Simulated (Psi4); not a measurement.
## Interaction calculation, with input and output: C3H4N2Si (part 1 of 2)

C3H4N2Si, computed with SAPT0/jun-cc-pVDZ, RHF (Psi4 1.11).

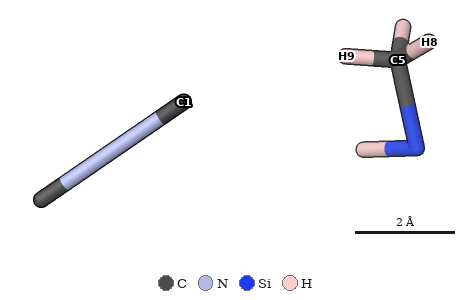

**Figure 1.** The structure as given in the input (stick view, seen at a tilt; atoms are numbered from 1 in the order of the input). Bond lengths as drawn: C–H 1.09 to 1.10 Å, C–N 1.17 Å, C–Si 1.89 Å, H–Si 1.53 Å and N–N 1.27 Å.

Input file (job.in)
```
memory 1600 mb

molecule {
  0 1
  C     -0.609790     1.674090     0.264450
  N     -0.214360     0.588630     0.092920
  N      0.214160    -0.588700    -0.093000
  C      0.609980    -1.674030    -0.264370
  --
  0 1
  C      1.282240     5.655880     2.497720
  Si     1.948860     4.798490     4.047440
  H      2.069840     6.275400     2.049910
  H      0.403440     6.275230     2.681130
  H      1.035660     4.901890     1.738890
  H      3.098930     4.109410     3.308480
  symmetry c1
  no_reorient
  no_com
}

set globals {
  basis     jun-cc-pVDZ
  reference rhf
  scf_type  df
}

energy('sapt0')
print_variables()
```

Hardware: 1 thread of Intel Xeon @ 2.50GHz (Skylake/Cascade Lake), 160 GiB of memory available, shared host.

Command:
```bash
psi4 -i job.in -o job.out -n 1
```

The program's output
```
Psi4 1.11 release

   => Loading Basis Set <=

    Name: JUN-CC-PVDZ
    Role: ORBITAL
    Keyword: BASIS

   => Loading Basis Set <=

    Name: JUN-CC-PVDZ
    Role: ORBITAL
    Keyword: BASIS

  //>>>>>>>>>>>>>>>>>>>>>>>>>>>>>>>>>>>//
  //              Dimer HF             //
  //<<<<<<<<<<<<<<<<<<<<<<<<<<<<<<<<<<<//

   => Loading Basis Set <=

    Name: JUN-CC-PVDZ
    Role: ORBITAL
    Keyword: BASIS

         ---------------------------------------------------------
                                   SCF
                              RHF Reference
                        1 Threads,   1525 MiB Core
         ---------------------------------------------------------

  ==> Geometry <==

    Molecular point group: c1
    Full point group: C1

    Geometry (in Angstrom), charge = 0, multiplicity = 1:

       Center              X                  Y                   Z               Mass
    ------------   -----------------  -----------------  -----------------  -----------------
         C           -0.609790000000     1.674090000000     0.264450000000    12.000000000000
         N           -0.214360000000     0.588630000000     0.092920000000    14.003074004430
         N            0.214160000000    -0.588700000000    -0.093000000000    14.003074004430
         C            0.609980000000    -1.674030000000    -0.264370000000    12.000000000000
         C            1.282240000000     5.655880000000     2.497720000000    12.000000000000
         SI           1.948860000000     4.798490000000     4.047440000000    27.976926534650
         H            2.069840000000     6.275400000000     2.049910000000     1.007825032230
         H            0.403440000000     6.275230000000     2.681130000000     1.007825032230
         H            1.035660000000     4.901890000000     1.738890000000     1.007825032230
         H            3.098930000000     4.109410000000     3.308480000000     1.007825032230

  Running in c1 symmetry.

  Rotational constants: A =      0.20400  B =      0.00904  C =      0.00874 [cm^-1]
  Rotational constants: A =   6115.79542  B =    271.02522  C =    262.11049 [MHz]
  Nuclear repulsion =  182.506778410313530

  Charge       = 0
  Multiplicity = 1
  Electrons    = 50
  Nalpha       = 25
  Nbeta        = 25

  ==> Algorithm <==

  SCF Algorithm Type is DF.
  DIIS enabled.
  MOM disabled.
  Fractional occupation disabled.
  Guess Type is SAD.
  Energy threshold   = 1.00e-08
  Density threshold  = 1.00e-08
  Integral threshold = 1.00e-12

  ==> Primary Basis <==

  Basis Set: JUN-CC-PVDZ
    Blend: JUN-CC-PVDZ
    Number of shells: 62
    Number of basis functions: 132
    Number of Cartesian functions: 138
    Spherical Harmonics?: true
    Max angular momentum: 2

   => Loading Basis Set <=

    Name: (JUN-CC-PVDZ AUX)
    Role: JKFIT
    Keyword: DF_BASIS_SCF

  ==> Integral Setup <==

  DFHelper Memory: AOs need 0.074 GiB; user supplied 1.118 GiB.
  SCF_SUBTYPE=INCORE selected. In-core MEM_DF algorithm will be used.
  Using in-core AOs.

  ==> MemDFJK: Density-Fitted J/K Matrices <==

    J tasked:                   Yes
    K tasked:                   Yes
    wK tasked:                   No
    Memory [MiB]:              1144
    Algorithm:                 Core
    Schwarz Cutoff:           1E-12
    Mask sparsity (%):      13.9807
    Fitting Condition:        1E-10

   => Auxiliary Basis Set <=

  Basis Set: (JUN-CC-PVDZ AUX)
    Blend: JUN-CC-PVDZ-JKFIT
    Number of shells: 210
    Number of basis functions: 608
    Number of Cartesian functions: 695
    Spherical Harmonics?: true
    Max angular momentum: 3

  Minimum eigenvalue in the overlap matrix is 1.8390076947E-05.
  Reciprocal condition number of the overlap matrix is 2.7841594327E-06.
    Using symmetric orthogonalization.

  ==> Pre-Iterations <==

  SCF Guess: Superposition of Atomic Densities via on-the-fly atomic UHF (no occupation information).

   -------------------------
    Irrep   Nso     Nmo
   -------------------------
     A        132     132
   -------------------------
    Total     132     132
   -------------------------

  ==> Iterations <==

                           Total Energy        Delta E     RMS |[F,P]|

   @DF-RHF iter SAD:  -511.84308801813114   -5.11843e+02   0.00000e+00
   @DF-RHF iter   1:  -513.47117253245460   -1.62808e+00   3.07585e-03 DIIS/ADIIS
   @DF-RHF iter   2:  -513.55332294444133   -8.21504e-02   1.39746e-03 DIIS/ADIIS
   @DF-RHF iter   3:  -513.57099499347828   -1.76720e-02   3.72808e-04 DIIS/ADIIS
   @DF-RHF iter   4:  -513.57255337033018   -1.55838e-03   1.89626e-04 DIIS/ADIIS
   @DF-RHF iter   5:  -513.57291698517315   -3.63615e-04   3.44387e-05 DIIS
   @DF-RHF iter   6:  -513.57294140765430   -2.44225e-05   6.71365e-06 DIIS
   @DF-RHF iter   7:  -513.57294264287520   -1.23522e-06   1.43460e-06 DIIS
   @DF-RHF iter   8:  -513.57294269778652   -5.49113e-08   2.99713e-07 DIIS
   @DF-RHF iter   9:  -513.57294270060277   -2.81625e-09   1.03962e-07 DIIS
   @DF-RHF iter  10:  -513.57294270082048   -2.17710e-10   3.72794e-08 DIIS
   @DF-RHF iter  11:  -513.57294270086027   -3.97904e-11   1.18426e-08 DIIS
   @DF-RHF iter  12:  -513.57294270086493   -4.66116e-12   6.12633e-09 DIIS
  Energy and wave function converged.

  ==> Post-Iterations <==

    Orbital Energies [Eh]
    ---------------------

    Doubly Occupied:

       1A    -68.792958     2A    -15.711531     3A    -15.709792
       4A    -11.357482     5A    -11.356682     6A    -11.215773
       7A     -6.137844     8A     -4.241581     9A     -4.239559
      10A     -4.238356    11A     -1.455220    12A     -1.272182
      13A     -1.055318    14A     -0.947724    15A     -0.695836
      16A     -0.695809    17A     -0.637852    18A     -0.560590
      19A     -0.551796    20A     -0.540220    21A     -0.525126
      22A     -0.489833    23A     -0.489784    24A     -0.438205
      25A     -0.317188

    Virtual:

      26A      0.014241    27A      0.051092    28A      0.055726
      29A      0.056940    30A      0.059584    31A      0.078637
      32A      0.080368    33A      0.093228    34A      0.101147
      35A      0.105011    36A      0.106487    37A      0.117461
      38A      0.124024    39A      0.127320    40A      0.134514
      41A      0.145399    42A      0.148501    43A      0.171143
      44A      0.179495    45A      0.218689    46A      0.231341
      47A      0.244139    48A      0.262990    49A      0.268061
      50A      0.272929    51A      0.280641    52A      0.299684
      53A      0.313382    54A      0.320829    55A      0.330763
      56A      0.340140    57A      0.350241    58A      0.390422
      59A      0.417870    60A      0.440840    61A      0.519553
      62A      0.536689    63A      0.555947    64A      0.564522
      65A      0.568114    66A      0.592390    67A      0.597551
      68A      0.601044    69A      0.659479    70A      0.683730
      71A      0.744706    72A      0.786367    73A      0.789868
      74A      0.804703    75A      0.816665    76A      0.877372
      77A      0.882711    78A      0.909321    79A      0.943529
      80A      0.956440    81A      0.968999    82A      1.092066
      83A      1.103175    84A      1.113491    85A      1.121866
      86A      1.200453    87A      1.224541    88A      1.230164
      89A      1.269261    90A      1.291773    91A      1.309239
      92A      1.310422    93A      1.310667    94A      1.329699
      95A      1.330552    96A      1.362992    97A      1.407904
      98A      1.408419    99A      1.425359   100A      1.514103
     101A      1.650476   102A      1.679956   103A      1.691663
     104A      1.695272   105A      1.737139   106A      1.777509
     107A      1.778653   108A      1.887670   109A      1.887729
     110A      1.911132   111A      1.917120   112A      1.923066
     113A      2.006006   114A      2.011630   115A      2.221596
     116A      2.236714   117A      2.244971   118A      2.249778
     119A      2.249870   120A      2.339808   121A      2.340644
     122A      2.384680   123A      2.399201   124A      2.422956
     125A      2.573484   126A      2.793181   127A      2.803383
     128A      2.827359   129A      3.291682   130A      3.292084
     131A      3.426463   132A      4.055751

    Final Occupation by Irrep:
              A
    DOCC [    25 ]
    NA   [    25 ]
    NB   [    25 ]

  @DF-RHF Final Energy:  -513.57294270086493

   => Energetics <=

    Nuclear Repulsion Energy =            182.5067784103135295
    One-Electron Energy =               -1064.8109606151479056
    Two-Electron Energy =                 368.7312395039695616
    Total Energy =                       -513.5729427008648145

Computation Completed

Properties will be evaluated at   0.000000,   0.000000,   0.000000 [a0]

Properties computed using the SCF density matrix

 Multipole Moments:

 ------------------------------------------------------------------------------------
     Multipole            Electronic (a.u.)      Nuclear  (a.u.)        Total (a.u.)
 ------------------------------------------------------------------------------------

 L = 1.  Multiply by 2.5417464519 to convert [e a0] to [Debye]
 Dipole X            :        -78.6571721           78.5844310           -0.0727411
 Dipole Y            :       -231.6971627          231.8239288            0.1267661
 Dipole Z            :       -154.3508723          153.8781496           -0.4727227
 Magnitude           :                                                    0.4948006

 ------------------------------------------------------------------------------------

	total time  =          3 seconds =       0.05 minutes

  //>>>>>>>>>>>>>>>>>>>>>>>>>>>>>>>>>>>//
  //            Monomer A HF           //
  //<<<<<<<<<<<<<<<<<<<<<<<<<<<<<<<<<<<//

  ==> Geometry <==

    Molecular point group: c1
    Full point group: C1

    Geometry (in Angstrom), charge = 0, multiplicity = 1:

       Center              X                  Y                   Z               Mass
    ------------   -----------------  -----------------  -----------------  -----------------
         C           -0.609790000000     1.674090000000     0.264450000000    12.000000000000
         N           -0.214360000000     0.588630000000     0.092920000000    14.003074004430
         N            0.214160000000    -0.588700000000    -0.093000000000    14.003074004430
         C            0.609980000000    -1.674030000000    -0.264370000000    12.000000000000
      Gh(C)           1.282240000000     5.655880000000     2.497720000000    12.000000000000
      Gh(SI)          1.948860000000     4.798490000000     4.047440000000    27.976926534650
      Gh(H)           2.069840000000     6.275400000000     2.049910000000     1.007825032230
      Gh(H)           0.403440000000     6.275230000000     2.681130000000     1.007825032230
      Gh(H)           1.035660000000     4.901890000000     1.738890000000     1.007825032230
      Gh(H)           3.098930000000     4.109410000000     3.308480000000     1.007825032230

  Running in c1 symmetry.

  Rotational constants: A =      0.20400  B =      0.00904  C =      0.00874 [cm^-1]
  Rotational constants: A =   6115.79542  B =    271.02522  C =    262.11049 [MHz]
  Nuclear repulsion =   82.079012321178936

  Charge       = 0
  Multiplicity = 1
  Electrons    = 26
  Nalpha       = 13
  Nbeta        = 13

  ==> Iterations <==

                           Total Energy        Delta E     RMS |[F,P]|

   @DF-RHF iter SAD:  -183.48799783990273   -1.83488e+02   0.00000e+00
   @DF-RHF iter   1:  -184.47942575064425   -9.91428e-01   1.61057e-03 DIIS/ADIIS
   @DF-RHF iter   2:  -184.50116333337320   -2.17376e-02   7.54311e-04 DIIS/ADIIS
   @DF-RHF iter   3:  -184.50461847228610   -3.45514e-03   3.68290e-04 DIIS/ADIIS
   @DF-RHF iter   4:  -184.50576372405061   -1.14525e-03   4.79961e-05 DIIS
   @DF-RHF iter   5:  -184.50579949711297   -3.57731e-05   8.81407e-06 DIIS
   @DF-RHF iter   6:  -184.50580113780805   -1.64070e-06   2.01285e-06 DIIS
   @DF-RHF iter   7:  -184.50580118186684   -4.40588e-08   3.87519e-07 DIIS
   @DF-RHF iter   8:  -184.50580118348807   -1.62123e-09   2.61078e-08 DIIS
   @DF-RHF iter   9:  -184.50580118349970   -1.16245e-11   3.18394e-09 DIIS
  Energy and wave function converged.

  ==> Post-Iterations <==

    Final Occupation by Irrep:
              A
    DOCC [    13 ]
    NA   [    13 ]
    NB   [    13 ]

  @DF-RHF Final Energy:  -184.50580118349970

   => Energetics <=

    Nuclear Repulsion Energy =             82.0790123211789364
    One-Electron Energy =                -410.5343578021952453
    Two-Electron Energy =                 143.9495442975166100
    Total Energy =                       -184.5058011834996989

Computation Completed

Properties will be evaluated at   0.000000,   0.000000,   0.000000 [a0]

Properties computed using the SCF density matrix

 Multipole Moments:

 ------------------------------------------------------------------------------------
     Multipole            Electronic (a.u.)      Nuclear  (a.u.)        Total (a.u.)
 ------------------------------------------------------------------------------------

 L = 1.  Multiply by 2.5417464519 to convert [e a0] to [Debye]
 Dipole X            :          0.0005995           -0.0004913            0.0001082
 Dipole Y            :          0.0003096           -0.0002457            0.0000640
 Dipole Z            :          0.0001412           -0.0001512           -0.0000100
 Magnitude           :                                                    0.0001261

 ------------------------------------------------------------------------------------

	total time  =          2 seconds =       0.03 minutes

  //>>>>>>>>>>>>>>>>>>>>>>>>>>>>>>>>>>>//
  //            Monomer B HF           //
  //<<<<<<<<<<<<<<<<<<<<<<<<<<<<<<<<<<<//

  ==> Geometry <==

    Molecular point group: c1
    Full point group: C1

    Geometry (in Angstrom), charge = 0, multiplicity = 1:
```

The Psi4 run behind this (10 atoms in its input) took 13 s of wall time on one thread of Intel Xeon Platinum 8259CL (Skylake/Cascade Lake). The machine was shared with other jobs.
